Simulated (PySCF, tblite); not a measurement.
# C₇H₅ClO₂: changes of charge

Wanted: changes of charge for C₇H₅ClO₂ (`CC1=CC(=O)C(Cl)=CC1=O`).

Computed with tblite 0.8.0 and PySCF 2.14.0 and routines of our own; the level stands in each step. Atoms count from 0.

## Step 1: The system as given

15 atoms, charge 0, multiplicity 1; geometry from: start built from the parent or by distance geometry.

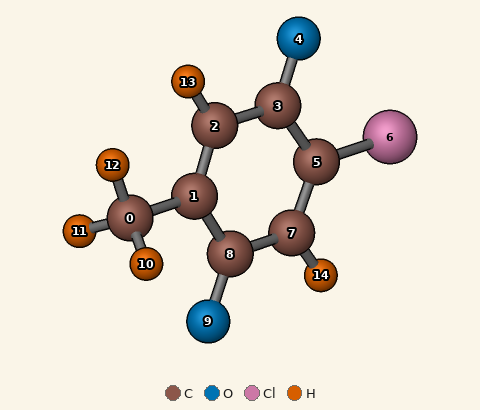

The starting geometry (carbon brown, oxygen blue, chlorine pink, hydrogen orange).

## Step 2: Relaxing the molecule with GFN2-xTB

Job settings and geometry (Å):

```
{"job": {"kind": "relax", "xc": "GFN2-xTB", "basis": "xTB"}, "charge": 0, "multiplicity": 1}
C      2.266800     0.049800    -0.412400
C      0.774800     0.057500    -0.165300
C      0.187600     1.148600     0.248400
C     -1.268500     1.135200     0.477100
O     -1.865400     2.162000     0.877500
C     -2.088100    -0.084000     0.337300
Cl    -3.810900    -0.091900     0.646800
C     -1.429000    -1.185400    -0.041400
C      0.014100    -1.180500    -0.305600
O      0.612100    -2.230200    -0.673400
H      2.500700    -0.355300    -1.397400
H      2.758900    -0.506800     0.427700
H      2.623400     1.105800    -0.259800
H      0.748500     2.086600     0.364300
H     -2.033700    -2.095400    -0.167700
```

Command:

```sh
$ OMP_NUM_THREADS=1 python redox_run.py task.json out
```

One launch serves the whole session: the jobs run in the order shown.

What it wrote:

```text
step      E/eV     max force
  0    -820.24772    3.992
  1    -820.42353    4.139
  2    -820.61637    0.929
  3    -820.67754    0.745
  4    -820.76371    0.580
  5    -820.77953    0.281
  6    -820.78765    0.295
  7    -820.79105    0.250
  8    -820.79469    0.155
  9    -820.79828    0.146
 10    -820.80025    0.125
 11    -820.80214    0.113
 12    -820.80352    0.104
 13    -820.80492    0.111
 14    -820.80644    0.112
 15    -820.80796    0.110
 16    -820.80906    0.075
 17    -820.80971    0.069
 18    -820.81015    0.056
 19    -820.81057    0.053
 20    -820.81095    0.043
 21    -820.81121    0.045
 22    -820.81136    0.036
 23    -820.81144    0.022
 24    -820.81149    0.014
 25    -820.81153    0.017
 26    -820.81155    0.016
 27    -820.81157    0.012
 28    -820.81159    0.008
```

Step by step:

```
step  energy from step 0 (eV)  largest force (eV/Å)
   0                   0.0000                3.9922
   1                  -0.1758                4.1391
   2                  -0.3687                0.9291
   3                  -0.4298                0.7454
   4                  -0.5160                0.5801
   5                  -0.5318                0.2805
   6                  -0.5399                0.2948
   7                  -0.5433                0.2496
   8                  -0.5470                0.1550
   9                  -0.5506                0.1456
  10                  -0.5525                0.1252
  11                  -0.5544                0.1130
  12                  -0.5558                0.1043
  13                  -0.5572                0.1115
  14                  -0.5587                0.1117
  15                  -0.5602                0.1100
  16                  -0.5613                0.0755
  17                  -0.5620                0.0689
  18                  -0.5624                0.0563
  19                  -0.5629                0.0531
  20                  -0.5632                0.0430
  21                  -0.5635                0.0449
  22                  -0.5636                0.0361
  23                  -0.5637                0.0217
  24                  -0.5638                0.0145
  25                  -0.5638                0.0167
  26                  -0.5638                0.0162
  27                  -0.5639                0.0124
  28                  -0.5639                0.0084
```

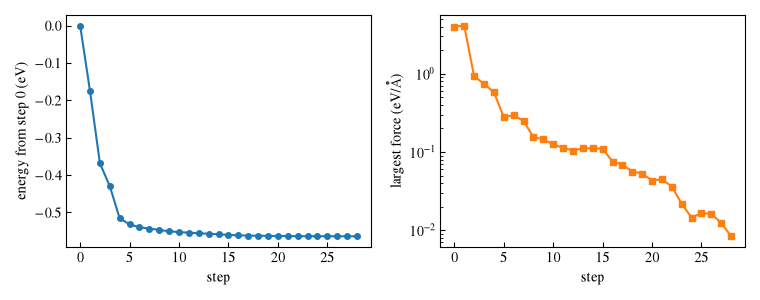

Energy and largest force along the relaxation.

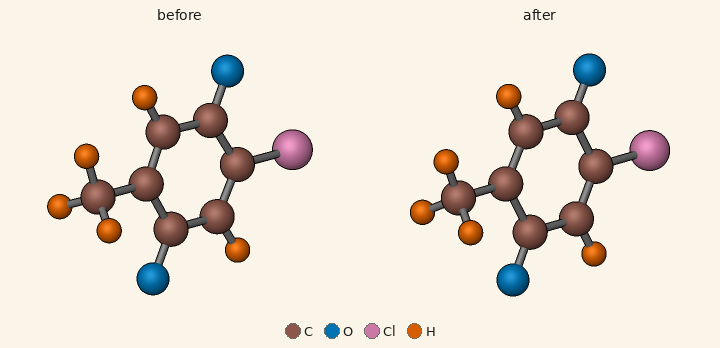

The geometry before (left) and after (right).

Close pairs (by a distance rule), those that changed most:

```
  bond  before (Å)  after (Å)  change (Å)
 C8–O9       1.263      1.214      -0.048
 C3–O4       1.253      1.211      -0.042
C5–Cl6       1.750      1.708      -0.042
C0–H12       1.125      1.086      -0.039
 C1–C2       1.306      1.341      +0.035
C0–H11       1.121      1.090      -0.032
 C1–C8       1.460      1.491      +0.031
 C0–C1       1.512      1.487      -0.025
```

The final coordinates are the input of the step that follows.

## Step 3: Vibrational analysis with GFN2-xTB

Job settings and geometry (Å):

```
{"job": {"kind": "ir", "xc": "GFN2-xTB", "basis": "xTB"}, "charge": 0, "multiplicity": 1}
C      2.241041     0.045020    -0.376226
C      0.775866     0.078951    -0.124711
C      0.113544     1.180367     0.257478
C     -1.325047     1.219258     0.525066
O     -1.904877     2.221107     0.880961
C     -2.032869    -0.082034     0.330098
Cl    -3.713938    -0.056246     0.633918
C     -1.390957    -1.192678    -0.056801
C      0.053055    -1.210413    -0.318382
O      0.625614    -2.219365    -0.677747
H      2.435647    -0.401949    -1.349724
H      2.719723    -0.596240     0.363646
H      2.677918     1.037594    -0.328554
H      0.628512     2.121408     0.395013
H     -1.912061    -2.128802    -0.197860
```

What it wrote:

```text
mode    cm-1     km/mol
  1      43.5      8.93
  2      64.2      0.09
  3     128.4      3.35
  4     156.5      0.22
  5     201.9      0.24
  6     271.8      0.34
  7     318.4      4.03
  8     335.2      0.24
  9     358.6      0.06
 10     393.3     24.29
 11     461.0      1.59
 12     586.1      6.18
 13     624.0      3.65
 14     639.3      7.85
 15     696.2      0.83
 16     735.2      0.05
 17     814.7     11.25
 18     845.7      1.00
 19     884.6     50.05
 20     956.1     76.16
 21    1007.4     11.43
 22    1010.9      8.09
 23    1124.5    113.08
 24    1164.6     64.91
 25    1209.4     71.22
 26    1250.1     18.22
 27    1303.7     27.81
 28    1387.7     44.29
 29    1440.3      8.65
 30    1452.8     14.93
 31    1601.7    215.43
 32    1653.6     25.33
 33    1686.0    392.33
 34    1700.0    242.56
 35    3008.5      2.76
 36    3032.6      1.20
 37    3063.0     13.48
 38    3076.7     13.20
 39    3086.6      5.63
ZPE 261.830  H(298)-E 289.532  G(298)-E 169.964 kJ/mol  S 401.03 J/(mol K)
```

The strongest bands and the atoms that carry them (share of the mass-weighted mode):

```
cm⁻¹  km/mol                                atoms
 885    50.0          H13 38 %, H14 26 %, C2 12 %
 956    76.2                     C5 62 %, C2 15 %
1124   113.1  C8 31 %, C7 16 %, C1 15 %, H14 12 %
1165    64.9          C3 32 %, H13 24 %, H14 15 %
1209    71.2  H13 21 %, C8 19 %, C1 16 %, C2 16 %
1602   215.4                     C7 46 %, C5 44 %
1686   392.3                     C8 50 %, O9 34 %
1700   242.6                     C3 54 %, O4 36 %
```

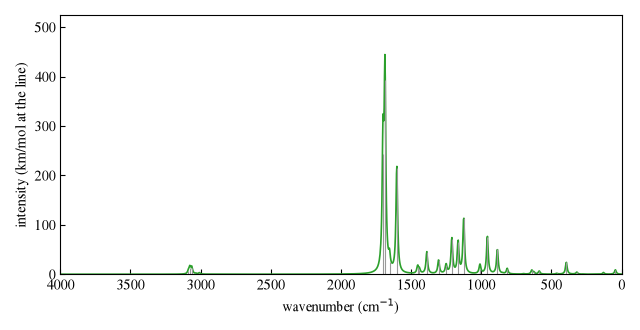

The infrared spectrum from these modes, unscaled. Lines are broadened to a width of 14 cm⁻¹ (Lorentzian).

## Step 4: Optimising the geometry at PBE0-D3(BJ)/ma-def2-SVP

Settings changed since step 3:

```diff
@@ -1,2 +1,2 @@
-{"job": {"kind": "ir", "xc": "GFN2-xTB", "basis": "xTB"}, "charge": 0, "multiplicity": 1}
+{"job": {"xc": "PBE0", "basis": "ma-def2-SVP", "d3": "d3bj", "grid": 1, "kind": "geom"}, "charge": 0, "multiplicity": 1}
 C      2.241041     0.045020    -0.376226
```

What it wrote:

```text
step   0  E = -879.32772691  max force = 0.011262
step   1  E = -879.32916605  max force = 0.003175
step   2  E = -879.32924634  max force = 0.000577
step   3  E = -879.32910017  max force = 0.002553
step   4  E = -879.32926575  max force = 0.000986
step   5  E = -879.32927596  max force = 0.000279
optimisation converged
```

Run time: 3.7 min. Hardware: 1 thread of Arm Neoverse N1, shared host; peak memory 0.89 GiB.

Step by step: (the energy doesn't fall at every step)

```
step  energy from step 0 (eV)  largest force component (eV/Å)
   0                   0.0000                          0.5791
   1                  -0.0392                          0.1633
   2                  -0.0413                          0.0297
   3                  -0.0374                          0.1313
   4                  -0.0419                          0.0507
   5                  -0.0422                          0.0143
```

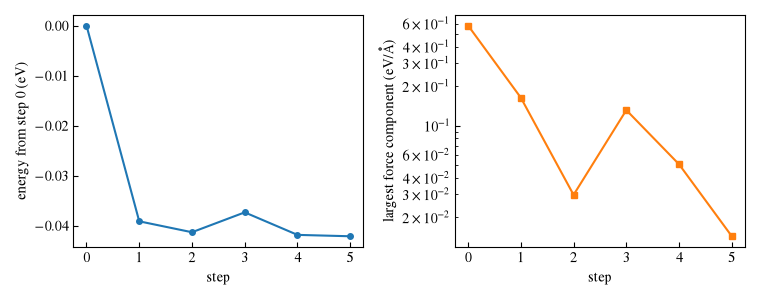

Energy and force, step by step.

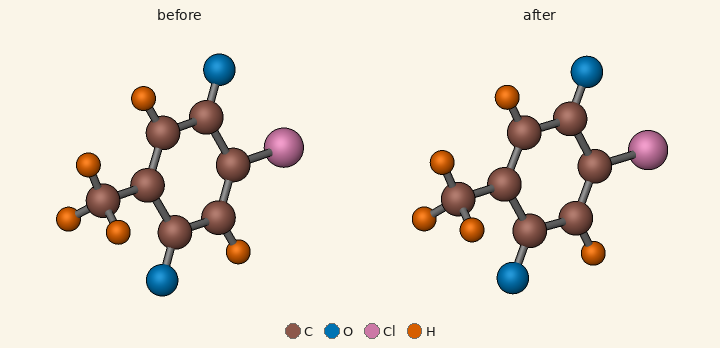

The geometry before (left) and after (right).

Distances of close pairs at the start and the end, largest changes first:

```
  bond  before (Å)  after (Å)  change (Å)
C0–H10       1.089      1.101      +0.012
C0–H12       1.086      1.097      +0.012
C2–H13       1.082      1.093      +0.012
C0–H11       1.090      1.101      +0.011
 C2–C3       1.464      1.475      +0.011
C7–H14       1.081      1.091      +0.011
 C7–C8       1.468      1.477      +0.009
 C3–C5       1.494      1.501      +0.007
```

The final coordinates are the input of the step that follows.

```
                         at the end point                value
  point group (found at 0.08 Å tolerance)                   Cs
rotational constants (GHz, main isotopes)  2.172, 0.819, 0.597
                        dipole moment (D)                 1.94
```

## Step 5: Harmonic vibrations (C7H5ClO2): PBE0-D3(BJ)/ma-def2-SVP

Job settings and geometry (Å):

```
{"job": {"xc": "PBE0", "basis": "ma-def2-SVP", "d3": "d3bj", "grid": 2, "kind": "hessian"}, "charge": 0, "multiplicity": 1}
C      2.270094     0.053875    -0.283471
C      0.795143     0.090136    -0.090679
C      0.089616     1.208329     0.167107
C     -1.372882     1.221210     0.357657
O     -1.978162     2.243012     0.591575
C     -2.074430    -0.100762     0.243986
Cl    -3.773028    -0.078227     0.462361
C     -1.394396    -1.230147    -0.012873
C      0.071213    -1.215403    -0.196047
O      0.676146    -2.244450    -0.425937
H      2.518338    -0.356935    -1.274326
H      2.735571    -0.623293     0.449370
H      2.712206     1.053142    -0.184700
H      0.571285     2.185859     0.252471
H     -1.886511    -2.200649    -0.096729
```

What it wrote:

```text
coarse grid: 14504 points
cycle   1  E = -878.9722893710  dE =  1.839e+00  |g| = 1.056e+00  |ddm| = 1.384e+01
cycle   2  E = -877.9427210998  dE =  1.030e+00  |g| = 2.487e+00  |ddm| = 2.276e+01
cycle   3  E = -879.2053274668  dE = -1.263e+00  |g| = 1.440e-01  |ddm| = 1.898e+01
cycle   4  E = -879.2085378082  dE = -3.210e-03  |g| = 9.602e-02  |ddm| = 9.681e-01
cycle   5  E = -879.2106539016  dE = -2.116e-03  |g| = 3.129e-02  |ddm| = 4.272e-01
cycle   6  E = -879.2108451905  dE = -1.913e-04  |g| = 1.164e-02  |ddm| = 1.015e-01
cycle   7  E = -879.2108749540  dE = -2.976e-05  |g| = 3.402e-03  |ddm| = 5.127e-02
cycle   8  E = -879.2108772239  dE = -2.270e-06  |g| = 1.638e-03  |ddm| = 1.172e-02
final grid: 139480 points
cycle   9  E = -879.3292071935  dE = -5.705e-06  |g| = 1.456e-02  |ddm| = 3.777e-01
cycle  10  E = -879.3290444392  dE =  1.628e-04  |g| = 3.180e-02  |ddm| = 2.100e-01
cycle  11  E = -879.3292510649  dE = -2.066e-04  |g| = 1.950e-03  |ddm| = 1.520e-01
cycle  12  E = -879.3292519486  dE = -8.837e-07  |g| = 3.226e-04  |ddm| = 8.230e-03
cycle  13  E = -879.3292519668  dE = -1.816e-08  |g| = 1.876e-04  |ddm| = 1.350e-03
cycle  14  E = -879.3292519745  dE = -7.738e-09  |g| = 6.652e-05  |ddm| = 6.954e-04
cycle  15  E = -879.3292519755  dE = -9.215e-10  |g| = 2.600e-05  |ddm| = 2.217e-04
cycle  16  E = -879.3292519756  dE = -1.598e-10  |g| = 5.035e-06  |ddm| = 8.793e-05
cycle  17  E = -879.3292519756  dE = -6.594e-12  |g| = 1.111e-06  |ddm| = 3.162e-05
converged SCF energy = -879.3292519756

mode    cm-1
  1      64.5
  2     131.1
  3     139.2
  4     174.2
  5     229.3
  6     288.7
  7     342.0
  8     363.7
  9     399.9
 10     410.1
 11     483.1
 12     612.9
 13     649.1
 14     686.1
 15     701.1
 16     750.2
 17     816.7
 18     852.9
 19     915.9
 20    1006.6
 21    1019.2
 22    1036.9
 23    1155.6
 24    1210.4
 25    1265.6
 26    1343.4
 27    1373.3
 28    1413.1
 29    1435.6
 30    1446.0
 31    1689.3
 32    1737.4
 33    1791.5
 34    1812.2
 35    3066.9
 36    3149.7
 37    3188.2
 38    3215.2
 39    3237.0
ZPE 272.772  H(298)-E 299.113  G(298)-E 182.439 kJ/mol  S 391.33 J/(mol K)
```

Wall time 42 min (1 thread of Arm Neoverse N1, shared host); peak memory 3.7 GiB.

Zero-point energy 272.77 kJ/mol (xTB gave 261.83).

## Step 6: Single point (C7H5ClO2): wB97X-D3(BJ)/ma-def2-SVP

Geometry: PBE0-D3(BJ)/ma-def2-SVP.

Settings changed since step 5:

```diff
@@ -1,2 +1,2 @@
-{"job": {"xc": "PBE0", "basis": "ma-def2-SVP", "d3": "d3bj", "grid": 2, "kind": "hessian"}, "charge": 0, "multiplicity": 1}
+{"job": {"kind": "sp", "xc": "wB97X", "basis": "ma-def2-SVP", "d3": "d3bj", "grid": 2}, "charge": 0, "multiplicity": 1}
 C      2.270094     0.053875    -0.283471
```

What it wrote:

```text
coarse grid: 14504 points
cycle   1  E = -879.6585865481  dE =  2.321e+00  |g| = 1.179e+00  |ddm| = 1.217e+01
cycle   2  E = -879.2735372330  dE =  3.850e-01  |g| = 1.925e+00  |ddm| = 1.832e+01
cycle   3  E = -879.9768303706  dE = -7.033e-01  |g| = 7.447e-02  |ddm| = 1.343e+01
cycle   4  E = -879.9786435601  dE = -1.813e-03  |g| = 4.513e-02  |ddm| = 1.174e+00
cycle   5  E = -879.9792072090  dE = -5.636e-04  |g| = 1.538e-02  |ddm| = 2.715e-01
cycle   6  E = -879.9793036101  dE = -9.640e-05  |g| = 5.203e-03  |ddm| = 1.334e-01
cycle   7  E = -879.9793224280  dE = -1.882e-05  |g| = 2.814e-03  |ddm| = 6.736e-02
cycle   8  E = -879.9793268373  dE = -4.409e-06  |g| = 9.690e-04  |ddm| = 2.210e-02
final grid: 139480 points
cycle   9  E = -880.0949849225  dE = -2.232e-05  |g| = 7.434e-03  |ddm| = 2.607e-01
cycle  10  E = -880.0949764331  dE =  8.489e-06  |g| = 1.032e-02  |ddm| = 8.146e-02
cycle  11  E = -880.0949956803  dE = -1.925e-05  |g| = 6.084e-04  |ddm| = 5.289e-02
cycle  12  E = -880.0949957811  dE = -1.008e-07  |g| = 1.917e-04  |ddm| = 3.536e-03
cycle  13  E = -880.0949958038  dE = -2.266e-08  |g| = 7.515e-05  |ddm| = 1.553e-03
cycle  14  E = -880.0949958075  dE = -3.749e-09  |g| = 3.539e-05  |ddm| = 3.969e-04
converged SCF energy = -880.0949958075
```

Wall time 35 s (1 thread of Arm Neoverse N1, shared host); peak memory 1 GiB.

[end of part 1 of 2]
